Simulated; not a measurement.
# KAl3O: a trial structure relaxed, part 3 of 3

Aim: relax a trial structure of KAl3O and see where it ends.

DFT PBE, scalar-relativistic, plane waves, PAW. Earlier steps stand in the parts before.

## (5) Spin check on a coarse mesh

input.yaml

```yaml
crystal:
  lattice:
    - [3.9451868012, 0.0, 0.0]
    - [0.0, 3.9451868012, 0.0]
    - [0.0, 0.0, 9.1188844926]
  atoms:
    - { symbol: K, position: [0.5, 0.5, 0.0] }
    - { symbol: Al, position: [0.5, 0.5, 0.6378961519] }
    - { symbol: Al, position: [0.5, 0.5, 0.3621038481] }
    - { symbol: Al, position: [0.0, 0.0, 0.0] }
    - { symbol: O, position: [0.0, 0.0, 0.5], spin: 1.0 }
basis:
  ecutwfc: 420
kpoints:
  mp_grid: { grid: [4, 4, 2] }
hamiltonian:
  xc: pbe
scf:
  occupations: { method: gaussian, width: 0.1 }
  lower_state_search: "off"
output:
  forces: true
  stress: true
  eigenvalues: true
  populations: true
magnetization:
  spin_polarized: true
```

Run with:

```
$ dft run input.yaml --threads 1 --pin off --max-ram 2560MiB --backend cpu --events-out ev --progress --plain --runs-dir out
```

The log of the run, cut to the lines that bear on the results:

```text
[...]
SCF converged after 19 iterations
Magnetization: 0.2561 μB (12.1281 up, 11.8719 down)
Absolute magnetization: 0.3156 μB (∫|ρ↑−ρ↓|, with the PAW one-centre terms)
Spin contamination: 0.0039 ħ² per cell (⟨S²⟩ above its minimum at these occupations)
[...]
  k-point 0 ↑: bands = ["-28.2600", "-12.7353", "-11.9199", "-11.9199", "-11.7179", "-3.2433", "-2.0244", "-1.0284", "1.6202", "1.6202", "2.2617", "2.6448", "4.0110", "4.4021", "5.8530", "5.8530", "7.1545", "7.1545"]
[...]
--- Löwdin populations: 5 sites ---
  site symbol       q [e]    m [muB]
     0      K      8.2807     0.0018
     1     Al      2.7238    -0.0143
     2     Al      2.7238    -0.0143
     3     Al      3.3915     0.1367
     4      O      6.6362     0.1342
  spilling = 0.010171 (of n_electrons = 24.000000)
```

Run time: 17 s. Hardware: 1 thread of Intel Xeon at 2.50GHz (Skylake/Cascade Lake), shared host; peak memory 0.41 GiB.

Site by site:

```
atom  moment in the atom's sphere (μB)  Löwdin electrons
  K1                              0.01              8.28
 Al2                              0.00              2.72
 Al3                              0.00              2.72
 Al4                              0.04              3.39
  O5                              0.12              6.64
```

The Löwdin counts miss 0.24 of the 24 electrons, which the atomic orbitals do not span, so they are no charges.

The same cell is solved with trial moments on O. The largest site moment that stays is 0.12 μB and the cell's total 0.26 μB. The workflow keeps spin only above 0.25 μB on a site, so the next run goes without spin.

## (6) Full relaxation

The end of the coarse run is made exact in the group found at a tolerance of 0.06 Å and reduced to its primitive cell.

input.yaml

```yaml
crystal:
  lattice:
    - [3.9451868012, 0.0, 0.0]
    - [0.0, 3.9451868012, 0.0]
    - [0.0, 0.0, 9.1188844926]
  atoms:
    - { symbol: K, position: [0.5, 0.5, 0.0] }
    - { symbol: Al, position: [0.5, 0.5, 0.6378961519] }
    - { symbol: Al, position: [0.5, 0.5, 0.3621038481] }
    - { symbol: Al, position: [0.0, 0.0, 0.0] }
    - { symbol: O, position: [0.0, 0.0, 0.5] }
basis:
  ecutwfc: 420
kpoints:
  mp_grid: { grid: [10, 10, 4] }
hamiltonian:
  xc: pbe
scf:
  occupations: { method: gaussian, width: 0.1 }
output:
  forces: true
  stress: true
  eigenvalues: true
  write_density: true
  write_potential: true
  elf: true
  volumetric_format: npy
relax:
  adjacent_minimum: "off"
  f_tol: 0.01
  max_steps: 80
  cell: { stress_tol: 0.05 }
```

Run with:

```
$ dft run input.yaml --threads 1 --pin off --max-ram 2560MiB --backend cpu --events-out ev --progress --plain --runs-dir out
```

The log of the run, cut to the lines that bear on the results:

```text
Warning: RAYON_NUM_THREADS=1 ignored (pool sized by the plan → 1); use --threads N
[...]
[... 5 set-up lines as earlier in the session ...]
[...]
Crystal: 5 atoms, lattice volume = 141.931 Å³
[...]
  cell:  # Å, volume = 142.3718 Å³
    - [3.9463923363245734, -1.820786889501225e-35, 0.0]
    - [-1.820786889501225e-35, 3.9463923363245734, 0.0]
    - [0.0, 0.0, 9.141625712576321]
  atoms:
    - { symbol: K, position: [0.5, 0.5, -1.902341758341758e-20] }
    - { symbol: Al, position: [0.5, 0.5, 0.6374778032864415] }
    - { symbol: Al, position: [0.5, 0.5, 0.36252219671355845] }
    - { symbol: Al, position: [2.0976142947836507e-36, 4.957997424034083e-37, -1.902341758341758e-20] }
    - { symbol: O, position: [7.818380553284516e-36, -6.483535092967647e-37, 0.5] }
```

Run time: 82 s. Hardware: 1 thread of Intel Xeon at 2.50GHz (Skylake/Cascade Lake), shared host; peak memory 0.49 GiB.

Step by step:

```
step  E - E(step 1) (eV/cell)  largest force component (eV/Å)  pressure (GPa)  volume (Å³)
   1                   0.0000                          0.0204            0.04       141.93
   2                   0.0002                          0.0177            0.00       142.50
   3                   0.0001                          0.0025            0.01       142.37
   4                  -0.0002                          0.0025            0.01       142.37
```

Step 1 is the start. Step 4 repeats the geometry before it on a plane-wave basis chosen anew for that cell, so its energy need not be comparable with the rows above.

|  | before | after | change |
| --- | --- | --- | --- |
| a (Å) | 3.945 | 3.946 | 0.0 % |
| b (Å) | 3.945 | 3.946 | 0.0 % |
| c (Å) | 9.119 | 9.142 | +0.2 % |
| volume (Å³/atom) | 28.39 | 28.47 | +0.3 % |
| shortest distance (Å) | 2.515 | 2.514 | -0.1 % |
| space group (0.01 Å) | P4/mmm | P4/mmm | same |

The run keeps the 16 symmetry operations of the start, so it could not have lowered the symmetry.

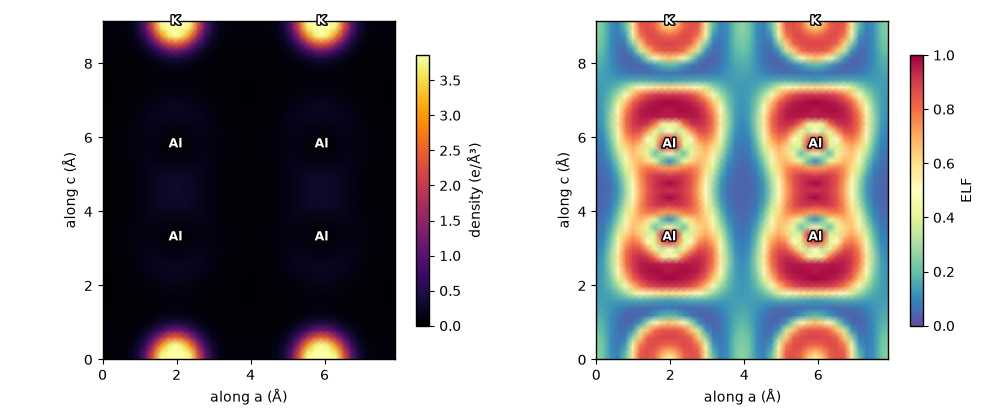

Density (left) and ELF (right) in a lattice plane of the grid's cell (edges 3.95 and 9.14 Å, at 0.500 of the third edge), which holds K and Al. Only atoms in the plane are labelled; the density scale stops at 3.86 e/Å³. Both are smooth fields of the valence electrons: close to the nuclei they are not physical.

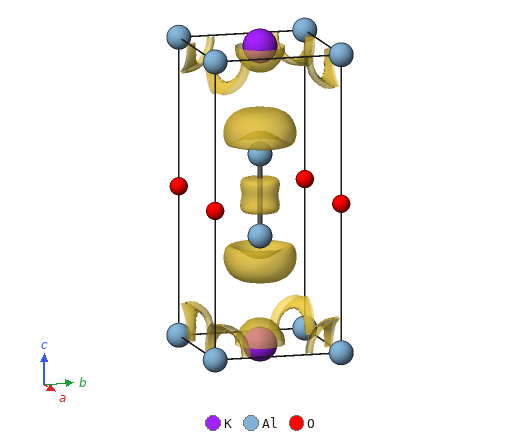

Surface of ELF = 0.85, drawn in one cell.

The highest ELF values outside the cores: 0.99 beside Al, off the lines to its neighbours, 1.1 Å from Al; 0.99 on the Al–Al line, 1.1 Å from Al; 0.84 in the shell around O, 0.6 Å from O.

## (7) Summary of results

What follows sums up all 3 parts. Changes of volume or cell count from the first structure of part 1.

| quantity | value |
| --- | --- |
| symmetry at the end (tolerance 0.05 Å) | space group P4/mmm (No. 123) |
| conventional cell | a = 3.946 Å, b = 3.946 Å, c = 9.142 Å, α = 90.00°, β = 90.00°, γ = 90.00° |
| volume | 28.47 Å³/atom |
| energy over the elements (uncorrected; H, N, O, F and Cl as molecules) | +1.17 eV/atom |
| gap on the mesh | none (metal) |

The space group P4/mmm (No. 123) is kept, and the volume per atom grows by 44.0 % from the first guess. The formation energy is positive, so the separate elements lie lower. No finished test with a distortion of lower symmetry is shown, so the end may be a saddle point. Some metallic runs here have no spin polarisation while others do; where cell and settings agree, the difference is what magnetism gains. Other magnetic orders were not searched.
